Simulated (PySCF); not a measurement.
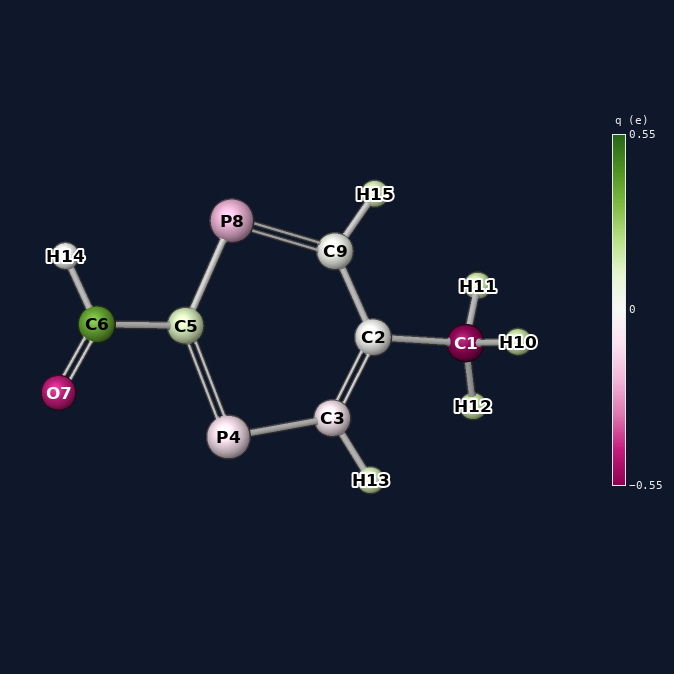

Atoms are coloured by their ESP-fitted charges. The computed structure is the end point of a GFN2-xTB optimisation. No frequency run is at hand to confirm it as a minimum. Level of theory: PBE0/pcSseg-1, gas phase (PySCF 2.14.0).

List the ESP-fitted charges.

| atom | value (e) |
| --- | --- |
| C1 | −0.53 |
| C2 | 0.00 |
| C3 | −0.06 |
| P4 | −0.09 |
| C5 | 0.13 |
| C6 | 0.38 |
| O7 | −0.44 |
| P8 | −0.22 |
| C9 | 0.02 |
| H10 | 0.18 |
| H11 | 0.16 |
| H12 | 0.17 |
| H13 | 0.14 |
| H14 | 0.02 |
| H15 | 0.14 |

The geometry is semi-empirical. Around P such bond lengths and angles can be off by a tenth of an ångström or more and by several degrees, and values that hang on the shape move with them.

Time and hardware: the PBE0/pcSseg-1 NMR shielding run behind this (15 atoms in its input) took 39 s of wall time on one thread (processor not recorded).
